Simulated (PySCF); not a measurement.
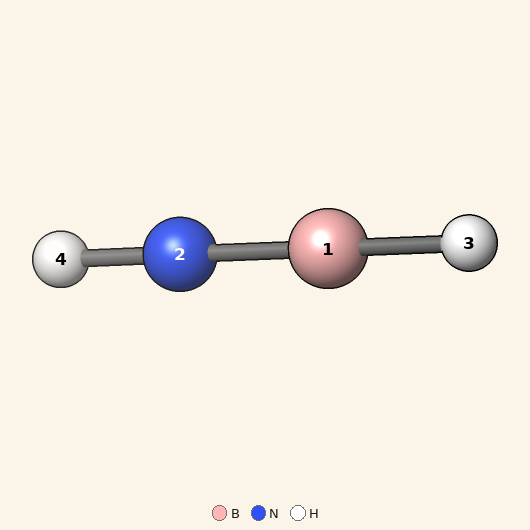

The computed structure is the end point of a PBE0-D4/def2-TZVP optimisation. No frequency run is at hand to confirm it as a minimum.

Q: What is the geometry at N2?

A: N2 has 2 neighbours (B1 at 1.23, H4 at 0.99 Å); the arrangement is linear.

Q: How are the neighbours of atom 1 arranged?

A: B1 has 2 neighbours (N2 at 1.23, H3 at 1.17 Å); the arrangement is linear.

Time and hardware: the PBE0-D4/def2-TZVP relaxation behind this (4 atoms in its input) needed 16 s on 4 threads of Arm Neoverse V1. The host was shared with other jobs, which can slow a run.
